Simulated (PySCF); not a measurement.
Run report: Si2H6S, geometry relaxation (part 1 of 2)

The run: geometry relaxation of Si2H6S. Method and program: RKS PBE0-D4/def2-TZVP, density fitting (PySCF 2.14.0).

The geometry is a transition state displaced along its imaginary mode. The reaction was set up to form S2–H3 and to break Si1–S2 and Si1–H3 (atoms counted from 1 in the order of the input); sticks are drawn by distance alone.

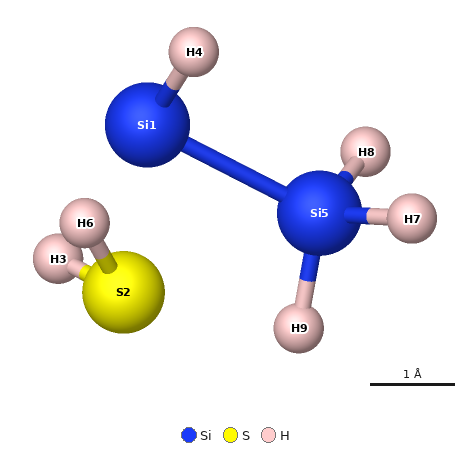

Figure 1. The starting structure (ball-and-stick view, seen at a tilt; atoms are numbered from 1 in the order of the input). Bond lengths as drawn: H–S 1.21 to 1.35 Å, H–Si 1.46 to 1.52 Å and Si–Si 2.39 Å.

**Key numbers**

| quantity | value |
| --- | --- |
| outcome | converged |
| total energy | −26677.3389 eV |
| largest force (length of the vector) at the end | 0.006 eV/Å |
| hardware | 4 threads of Arm Neoverse V2, 23 GiB of memory available, shared host |
| wall time | 6.1 min (CPU time 22 min) |
| peak memory | 1.4 GiB |

**The input**
```python
import json, numpy as np
from pyscf import gto, scf, dft, mp, cc
EV, BOHR = 27.211386245988, 0.529177210903
mol = gto.M(atom="""
Si -1.245621 -0.581779 0.154919
S 1.176474 -1.719015 -0.095826
H 0.127809 -2.041505 -0.597227
H -1.034764 -0.510571 1.644531
Si -0.164176 1.473156 -0.405022
H 0.993362 -2.502577 0.982467
H 0.880009 2.005990 0.567931
H -1.223056 2.517702 -0.545867
H 0.490064 1.358599 -1.705905
""", basis="def2-tzvp", charge=0, spin=0, max_memory=8670, verbose=0)
def mean_field(mol, dm=None):
    mf = dft.RKS(mol, xc="pbe0").density_fit()
    mf.conv_tol = 1e-9; mf.grids.level = 4
    mf.kernel(dm0=dm)
    if not mf.converged: mf = mf.newton().run(mf.mo_coeff, mf.mo_occ)
    assert mf.converged
    return mf
def d4(mol):
    from pyscf.dispersion.dftd4 import DFTD4Dispersion
    real = gto.M(atom=[(mol.atom_pure_symbol(i), mol.atom_coord(i)) for i in range(9)], unit='B', charge=mol.charge, spin=None, basis='def2-svp', verbose=0)
    r = DFTD4Dispersion(real, xc="pbe0", atm=True).get_dispersion(grad=True); return r["energy"], r["gradient"]
def energy_and_gradient(mol, dm=None):
    mf = mean_field(mol, dm); e, g = d4(mol)
    return mf, (mf.e_tot + e) * EV, (mf.nuc_grad_method().kernel()[:9] + g) * EV / BOHR
out = {}
# rational-function steps on a BFGS-updated Hessian; the first Hessian (eV/A^2) comes from GFN2-xTB
H = np.load("h0.npy"); x = mol.atom_coords(unit="A").ravel(); dm = old = None; trust = 0.2; steps = []
for it in range(90):
    mol.set_geom_(x.reshape(-1, 3), unit="A"); mf, e, g = energy_and_gradient(mol, dm); g = g.ravel(); dm = mf.make_rdm1()
    print(f"relax step {it + 1}: E = {e:.6f} eV, largest force component {abs(g).max():.4f} eV/A", flush=True); steps.append([e, x.reshape(-1, 3).tolist(), (-g).reshape(-1, 3).tolist()])
    if abs(g).max() < 0.008: out['converged'] = True; break
    if old is not None:
        s, z = x - old[0], g - old[1]
        if s @ z > 1e-8: H = H + np.outer(z, z) / (s @ z) - np.outer(H @ s, H @ s) / (s @ H @ s)
        trust = max(0.03, trust / 2) if e > old[2] + 1e-4 else min(0.35, trust * 1.3)
    w, V = np.linalg.eigh(H); w = np.maximum(abs(w), 0.08); f = V.T @ g; M = np.diag(np.append(w, 0.0)); M[-1, :-1] = M[:-1, -1] = f
    dx = V @ (-f / (w - np.linalg.eigvalsh(M)[0])); big = np.linalg.norm(dx.reshape(-1, 3), axis=1).max(); dx *= min(1, trust / big)
    old = (x, g, e); x = x + dx
out.update(energy=e, forces=steps[-1][2], positions=steps[-1][1], steps=steps)
out['s2'] = mf.spin_square()[0]; out['nelec'] = mol.nelec
print(f"Total energy {out['energy']:.6f} eV, <S^2> {out['s2']:.4f}")
json.dump(out, open("out.json", "w"), default=float)
```

Launched with:
```bash
OMP_NUM_THREADS=4 python run.py
```

**Output**
```
relax step 1: E = -26676.439783 eV, largest force component 4.7018 eV/A
relax step 2: E = -26676.900764 eV, largest force component 0.5334 eV/A
relax step 3: E = -26676.966437 eV, largest force component 0.7228 eV/A
relax step 4: E = -26677.039700 eV, largest force component 1.0882 eV/A
relax step 5: E = -26677.090702 eV, largest force component 1.2554 eV/A
relax step 6: E = -26677.172228 eV, largest force component 0.7434 eV/A
relax step 7: E = -26677.209474 eV, largest force component 0.6911 eV/A
relax step 8: E = -26677.195295 eV, largest force component 0.8920 eV/A
relax step 9: E = -26677.177459 eV, largest force component 1.6162 eV/A
relax step 10: E = -26677.234874 eV, largest force component 0.7984 eV/A
relax step 11: E = -26677.261350 eV, largest force component 0.2533 eV/A
relax step 12: E = -26677.261521 eV, largest force component 0.2654 eV/A
relax step 13: E = -26677.266358 eV, largest force component 0.1996 eV/A
relax step 14: E = -26677.269977 eV, largest force component 0.1169 eV/A
relax step 15: E = -26677.270616 eV, largest force component 0.1524 eV/A
relax step 16: E = -26677.273720 eV, largest force component 0.1117 eV/A
relax step 17: E = -26677.275732 eV, largest force component 0.0710 eV/A
relax step 18: E = -26677.274815 eV, largest force component 0.3747 eV/A
relax step 19: E = -26677.283528 eV, largest force component 0.0837 eV/A
relax step 20: E = -26677.288093 eV, largest force component 0.0916 eV/A
relax step 21: E = -26677.290507 eV, largest force component 0.4159 eV/A
relax step 22: E = -26677.296841 eV, largest force component 0.0862 eV/A
relax step 23: E = -26677.300562 eV, largest force component 0.1387 eV/A
relax step 24: E = -26677.304736 eV, largest force component 0.2946 eV/A
relax step 25: E = -26677.308448 eV, largest force component 0.1264 eV/A
relax step 26: E = -26677.312892 eV, largest force component 0.1134 eV/A
relax step 27: E = -26677.317031 eV, largest force component 0.2272 eV/A
relax step 28: E = -26677.320294 eV, largest force component 0.2594 eV/A
relax step 29: E = -26677.323235 eV, largest force component 0.1391 eV/A
relax step 30: E = -26677.325598 eV, largest force component 0.2126 eV/A
relax step 31: E = -26677.325825 eV, largest force component 0.3400 eV/A
relax step 32: E = -26677.329743 eV, largest force component 0.1316 eV/A
relax step 33: E = -26677.330042 eV, largest force component 0.1604 eV/A
relax step 34: E = -26677.332518 eV, largest force component 0.0617 eV/A
relax step 35: E = -26677.332811 eV, largest force component 0.1347 eV/A
relax step 36: E = -26677.334275 eV, largest force component 0.0649 eV/A
relax step 37: E = -26677.334966 eV, largest force component 0.0371 eV/A
relax step 38: E = -26677.335809 eV, largest force component 0.0453 eV/A
relax step 39: E = -26677.336606 eV, largest force component 0.0561 eV/A
relax step 40: E = -26677.337230 eV, largest force component 0.0443 eV/A
relax step 41: E = -26677.337736 eV, largest force component 0.0532 eV/A
relax step 42: E = -26677.338134 eV, largest force component 0.0233 eV/A
relax step 43: E = -26677.338347 eV, largest force component 0.0294 eV/A
relax step 44: E = -26677.338550 eV, largest force component 0.0186 eV/A
relax step 45: E = -26677.338661 eV, largest force component 0.0226 eV/A
relax step 46: E = -26677.338773 eV, largest force component 0.0094 eV/A
relax step 47: E = -26677.338875 eV, largest force component 0.0109 eV/A
relax step 48: E = -26677.338929 eV, largest force component 0.0061 eV/A
```

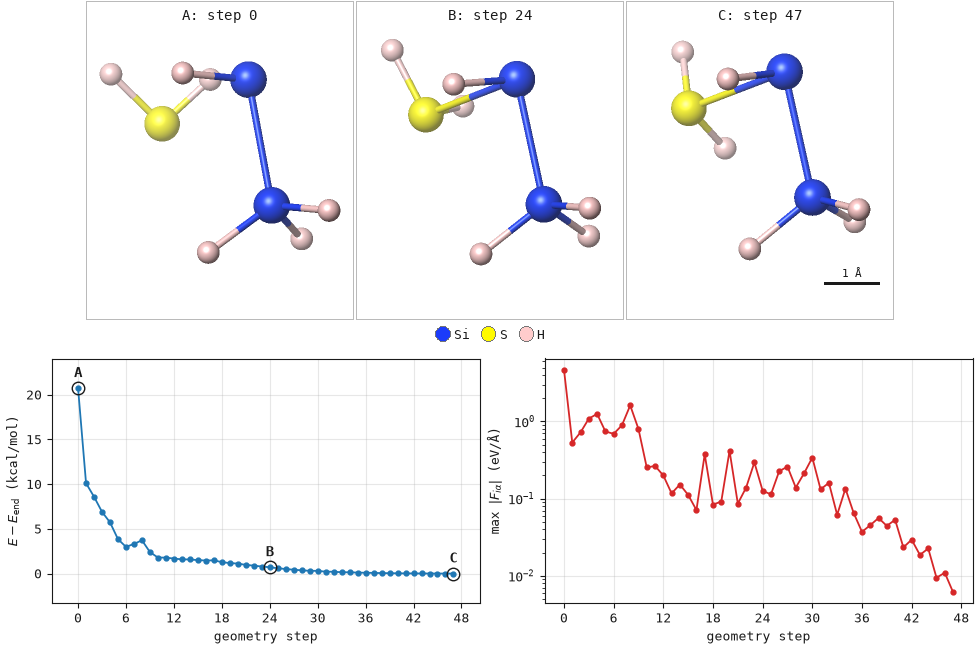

Figure 2. Frames of the relaxation (ball-and-stick view, seen at a tilt) above the curves, on which the letters mark them (the first geometry is step 0 here and step 1 in the log).

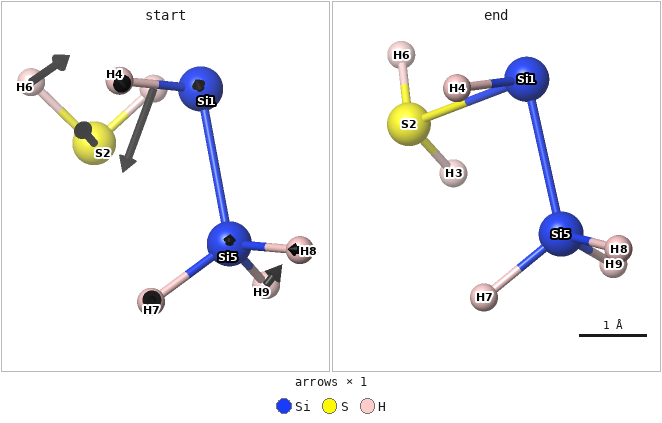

Figure 3. Before (left) and after (right) the relaxation, at one scale (ball-and-stick view, seen at a tilt). The black arrows give the displacements, at true length. The largest move after the best rigid fit is that of H3, 1.36 Å. Largest moves by element: H 1.36 Å, S 0.78 Å, Si 0.21 Å. Among the contacts that change: Si1–S2 2.688 → 2.383 Å, S2–H3 1.206 → 1.346 Å, Si5–H9 1.461 → 1.496 Å, Si5–H7 1.523 → 1.497 Å. Among the angles that change: H4–Si1–Si5 97.3° → 90.7°. The energy falls by 20.7 kcal/mol in 47 geometry steps. The largest force component goes from 4.7 to 0.0061 eV/Å. (Atoms are counted from 1 in the order of the input.)

```
Total energy -26677.338929 eV, <S^2> 0.0000
```

**Trajectory as extended XYZ (Å, eV, eV/Å), 48 frames, from step=1 to step=48**
```
9
Properties=species:S:1:pos:R:3:forces:R:3 step=1 energy=-26676.43978
Si   -1.2456   -0.5818    0.1549    0.0223   0.2683  -0.1415
S     1.1765   -1.7190   -0.0958    4.7018   1.7425   2.5331
H     0.1278   -2.0415   -0.5972   -4.6456  -2.0828  -2.6219
H    -1.0348   -0.5106    1.6445    0.0857   0.1270   0.2054
Si   -0.1642    1.4732   -0.4050   -0.0448   0.2024   0.9724
H     0.9934   -2.5026    0.9825   -0.0319   0.0016  -0.0928
H     0.8800    2.0060    0.5679   -0.3516  -0.1991  -0.3143
H    -1.2231    2.5177   -0.5459    0.0161   0.0298  -0.0046
H     0.4901    1.3586   -1.7059    0.2481  -0.0897  -0.5357
9
Properties=species:S:1:pos:R:3:forces:R:3 step=2 energy=-26676.90076
Si   -1.2105   -0.5494    0.1646    0.0328  -0.0766   0.1052
S     1.1961   -1.7178   -0.0695    0.3524   0.4509   0.4188
H     0.0982   -2.1588   -0.6799   -0.4552  -0.5334  -0.5144
H    -1.0118   -0.4573    1.6696    0.0439   0.0602  -0.0140
Si   -0.1700    1.5005   -0.3758   -0.1391  -0.0181  -0.2079
H     0.9975   -2.5330    0.9793   -0.0199  -0.0159   0.0035
H     0.8271    2.0306    0.5767    0.1684   0.0994   0.1541
H    -1.2366    2.5291   -0.5650    0.0145   0.0245   0.0285
H     0.5102    1.3561   -1.6999    0.0023   0.0087   0.0262
9
Properties=species:S:1:pos:R:3:forces:R:3 step=3 energy=-26676.96644
Si   -1.1580   -0.5604    0.1938   -0.0548  -0.0178   0.0595
S     1.1494   -1.7152   -0.0516   -0.7228  -0.1756  -0.2431
H     0.1076   -2.2849   -0.7543    0.7041   0.0284   0.1642
H    -0.9244   -0.4178    1.6877    0.0332   0.0638   0.0221
Si   -0.1847    1.5209   -0.3859    0.1858   0.1464   0.1300
H     0.9672   -2.5644    0.9771   -0.0070   0.0340  -0.0371
H     0.7437    2.1280    0.6350   -0.1502  -0.0602  -0.1964
H    -1.2997    2.4895   -0.6408    0.1055  -0.0250   0.0198
H     0.5992    1.4038   -1.6609   -0.0938   0.0058   0.0809
9
Properties=species:S:1:pos:R:3:forces:R:3 step=4 energy=-26677.03970
Si   -1.1365   -0.4956    0.3803    0.0229   0.1148   0.1799
S     1.0070   -1.8040   -0.1890   -1.0882  -0.1721  -0.3393
H    -0.0290   -2.4325   -0.8619    0.9975   0.1807   0.3750
H    -0.7077   -0.2928    1.8422    0.0689  -0.0438  -0.2208
Si   -0.1569    1.5497   -0.3604    0.1229  -0.0614   0.1772
H     0.8993   -2.6197    0.8743   -0.0315  -0.0608  -0.0435
H     0.8266    2.1861    0.5718   -0.0393   0.0081  -0.0738
H    -1.2556    2.5278   -0.5948   -0.0290   0.0647  -0.0019
H     0.5534    1.3799   -1.6628   -0.0242  -0.0300  -0.0529
9
Properties=species:S:1:pos:R:3:forces:R:3 step=5 energy=-26677.09070
Si   -1.1080   -0.3927    0.5200    0.1471   0.0772   0.3717
S     0.7960   -1.8945   -0.2698   -1.2554  -0.5474  -0.5233
H    -0.1294   -2.6637   -1.0122    1.1331   0.7596   0.8217
H    -0.4786   -0.2021    1.9328   -0.0333  -0.2351  -0.4657
Si   -0.1010    1.6174   -0.2996   -0.0695  -0.3274  -0.1861
H     0.7817   -2.7551    0.7709   -0.0514   0.0749  -0.1311
H     0.8972    2.3128    0.5349    0.2452   0.0992   0.1706
H    -1.1877    2.5966   -0.5460   -0.1628   0.1040  -0.0008
H     0.5304    1.3800   -1.6316    0.0470  -0.0049  -0.0570
9
Properties=species:S:1:pos:R:3:forces:R:3 step=6 energy=-26677.17223
Si   -1.1297   -0.3885    0.4981    0.1131   0.0079   0.1467
S     0.7746   -1.8615   -0.2543   -0.7434   0.1146  -0.4159
H    -0.1298   -2.5875   -0.9881    0.6423   0.2066   0.3832
H    -0.4963   -0.2990    1.8904    0.0306  -0.0845  -0.1384
Si   -0.0769    1.6017   -0.2912   -0.1635  -0.2782  -0.2624
H     0.7347   -2.6971    0.7892   -0.0727  -0.1725   0.0961
H     0.9703    2.2675    0.5017    0.2989   0.0885   0.2055
H    -1.1401    2.6164   -0.4965   -0.1466   0.1104   0.0004
H     0.4937    1.3466   -1.6503    0.0414   0.0072  -0.0155
9
Properties=species:S:1:pos:R:3:forces:R:3 step=7 energy=-26677.20947
Si   -1.1620   -0.3892    0.6109    0.2836   0.2013   0.2901
S     0.6580   -1.6968   -0.2758   -0.1528  -0.6911   0.5983
H    -0.1629   -2.5189   -0.9468    0.1130  -0.0624  -0.2944
H    -0.3725   -0.3921    1.9387   -0.1399   0.0785  -0.2732
Si   -0.0847    1.5563   -0.2989    0.0908   0.1116   0.0034
H     0.7550   -2.6383    0.7196    0.0488   0.5469  -0.4011
H     1.1042    2.1901    0.3823   -0.1954  -0.1881  -0.0665
H    -1.1100    2.6356   -0.4291    0.0307   0.0024  -0.0053
H     0.3754    1.2515   -1.7027   -0.0789   0.0007   0.1488
9
Properties=species:S:1:pos:R:3:forces:R:3 step=8 energy=-26677.19530
Si   -1.1123   -0.3527    0.5688   -0.8920   0.3255  -0.3703
S     0.5542   -1.7421   -0.2009    0.2772  -0.1321  -0.8650
H    -0.1095   -2.6075   -1.0256    0.1981   0.2652   0.2997
H    -0.3782   -0.4079    1.8562    0.3605   0.0143   0.5158
Si   -0.0250    1.5696   -0.3037   -0.1585   0.2119   0.0246
H     0.5330   -2.5812    0.8194    0.0237  -0.4990   0.4257
H     1.1366    2.1680    0.4147    0.0327  -0.0090   0.0603
H    -1.0548    2.6549   -0.4445    0.1351  -0.0992   0.0484
H     0.4563    1.2968   -1.6863    0.0234  -0.0775  -0.1393
9
Properties=species:S:1:pos:R:3:forces:R:3 step=9 energy=-26677.17746
Si   -1.1372   -0.2778    0.6492    0.1608  -0.2357   0.2022
S     0.5328   -1.8818   -0.3041    0.7080   1.6162   0.1429
H    -0.2147   -2.6297   -1.0773   -0.6666  -0.6803  -0.3626
H    -0.2577   -0.3209    1.9320   -0.1576  -0.0314  -0.4202
Si   -0.0203    1.6015   -0.2975    0.1524   0.1347   0.0958
H     0.4963   -2.6531    0.7611   -0.1318  -0.6711   0.4527
H     1.1726    2.1496    0.4363   -0.1536  -0.0381  -0.1026
H    -1.0229    2.7135   -0.4175    0.1352  -0.0922   0.0126
H     0.4514    1.2966   -1.6842   -0.0468  -0.0021  -0.0209
9
Properties=species:S:1:pos:R:3:forces:R:3 step=10 energy=-26677.23487
Si   -1.1819   -0.2903    0.6033    0.2648  -0.2310   0.1937
S     0.5824   -1.8338   -0.2701    0.1217   0.7984   0.1110
H    -0.1747   -2.6014   -1.0492   -0.2187  -0.3001  -0.1544
H    -0.3393   -0.3215    1.9004   -0.1546   0.0085  -0.2716
Si   -0.0333    1.5978   -0.2955   -0.0066  -0.0506  -0.0628
H     0.5672   -2.6804    0.7592   -0.0785  -0.2578   0.1549
H     1.1444    2.1202    0.4524    0.0594   0.0211  -0.0017
H    -1.0048    2.7286   -0.4196    0.0444  -0.0366  -0.0072
H     0.4403    1.2787   -1.6827   -0.0319   0.0481   0.0382
9
Properties=species:S:1:pos:R:3:forces:R:3 step=11 energy=-26677.26135
Si   -1.1947   -0.2989    0.6161   -0.0338   0.0818  -0.1346
S     0.5171   -1.7574   -0.2474    0.0250  -0.2533   0.2105
H    -0.1990   -2.5831   -1.0350   -0.0152   0.0825  -0.0679
H    -0.3759   -0.3217    1.8939    0.0780  -0.0255   0.0638
Si    0.0003    1.5715   -0.2954    0.0420   0.0412   0.0289
H     0.5390   -2.6855    0.7372    0.0293   0.1905  -0.0984
H     1.2339    2.0643    0.4100   -0.1443  -0.0856  -0.0684
H    -0.9440    2.7299   -0.3752    0.0649  -0.0294   0.0066
H     0.4241    1.2796   -1.7059   -0.0460  -0.0022   0.0594
9
Properties=species:S:1:pos:R:3:forces:R:3 step=12 energy=-26677.26152
Si   -1.2064   -0.3243    0.5858    0.1470   0.0490   0.2547
S     0.5491   -1.7281   -0.2197   -0.1108  -0.1481  -0.2654
H    -0.1506   -2.5524   -1.0393    0.1902   0.1146   0.1221
H    -0.3464   -0.3573    1.8657   -0.1905   0.0739  -0.1563
Si   -0.0299    1.5562   -0.3042   -0.0260   0.1008   0.0174
H     0.5472   -2.6212    0.7804   -0.0118  -0.0940   0.0442
H     1.1998    2.0148    0.4145   -0.0268  -0.0329  -0.0332
H    -0.9521    2.7337   -0.3693    0.0491  -0.0542   0.0084
H     0.3907    1.2789   -1.7152   -0.0204  -0.0091   0.0081
9
Properties=species:S:1:pos:R:3:forces:R:3 step=13 energy=-26677.26636
Si   -1.2099   -0.3088    0.5648   -0.1080  -0.1064  -0.1162
S     0.5704   -1.7603   -0.2177   -0.0084   0.1996  -0.0237
H    -0.1411   -2.5416   -1.0470    0.0208  -0.0878  -0.0358
H    -0.4182   -0.3185    1.8536    0.0733   0.0271   0.1726
Si   -0.0238    1.5644   -0.3014   -0.0055   0.0807   0.0201
H     0.5520   -2.6672    0.7709   -0.0529  -0.0686   0.0327
H     1.1990    1.9864    0.4434    0.0340   0.0206  -0.0371
H    -0.9303    2.7548   -0.3592    0.0446  -0.0713   0.0124
H     0.4031    1.2926   -1.7089    0.0020   0.0063  -0.0252
9
Properties=species:S:1:pos:R:3:forces:R:3 step=14 energy=-26677.26998
Si   -1.2188   -0.2984    0.6037    0.0188   0.0396  -0.0957
S     0.5323   -1.7440   -0.2312   -0.0367  -0.0149   0.0030
H    -0.1656   -2.5471   -1.0609    0.0408   0.0557   0.0338
H    -0.3978   -0.3068    1.8837    0.0374  -0.0243   0.0564
Si   -0.0054    1.5601   -0.2954   -0.0213  -0.0426  -0.0766
H     0.5253   -2.6608    0.7515   -0.0094  -0.0233   0.0077
H     1.2388    1.9913    0.4139   -0.0165  -0.0265  -0.0390
H    -0.9041    2.7520   -0.3534    0.0267  -0.0090  -0.0064
H     0.3956    1.2568   -1.7142   -0.0400   0.0456   0.1169
9
Properties=species:S:1:pos:R:3:forces:R:3 step=15 energy=-26677.27062
Si   -1.2076   -0.3007    0.5847    0.0022  -0.0149   0.0767
S     0.5252   -1.7523   -0.2196    0.0348  -0.1524   0.0122
H    -0.1623   -2.5538   -1.0581    0.0331   0.0553  -0.0179
H    -0.3745   -0.3223    1.8659   -0.0506   0.0183  -0.0219
Si   -0.0079    1.5666   -0.2957    0.0701   0.0208  -0.0047
H     0.5203   -2.6930    0.7468   -0.0214   0.1008  -0.0362
H     1.2539    1.9764    0.4001   -0.0623  -0.0190  -0.0403
H    -0.9153    2.7521   -0.2999    0.0175   0.0122   0.0233
H     0.3680    1.3325   -1.7266   -0.0233  -0.0210   0.0088
9
Properties=species:S:1:pos:R:3:forces:R:3 step=16 energy=-26677.27372
Si   -1.2220   -0.3069    0.5800    0.0106  -0.0061   0.0019
S     0.5427   -1.7402   -0.2114   -0.0135  -0.0098  -0.0406
H    -0.1433   -2.5287   -1.0621    0.0510   0.0072  -0.0006
H    -0.4014   -0.3167    1.8646   -0.0188   0.0236   0.0315
Si   -0.0126    1.5537   -0.3012    0.0310   0.1117   0.0411
H     0.5158   -2.6680    0.7605   -0.0244  -0.0227   0.0115
H     1.2577    1.9397    0.3950   -0.0655  -0.0272  -0.0578
H    -0.8944    2.7644   -0.2966    0.0546  -0.0680   0.0060
H     0.3573    1.3104   -1.7321   -0.0249  -0.0086   0.0069
9
Properties=species:S:1:pos:R:3:forces:R:3 step=17 energy=-26677.27573
Si   -1.2223   -0.3074    0.5856   -0.0112  -0.0161  -0.0547
S     0.5556   -1.7364   -0.2069   -0.0351   0.0332  -0.0512
H    -0.1190   -2.5148   -1.0780    0.0568   0.0231   0.0464
H    -0.4118   -0.3077    1.8737    0.0189   0.0073   0.0524
Si   -0.0159    1.5520   -0.3001   -0.0391  -0.0242  -0.0326
H     0.5107   -2.6663    0.7606   -0.0260  -0.0631   0.0141
H     1.2522    1.9302    0.3847    0.0710   0.0095   0.0032
H    -0.8885    2.7605   -0.2900   -0.0209   0.0304   0.0045
H     0.3379    1.3019   -1.7346   -0.0144   0.0000   0.0178
```
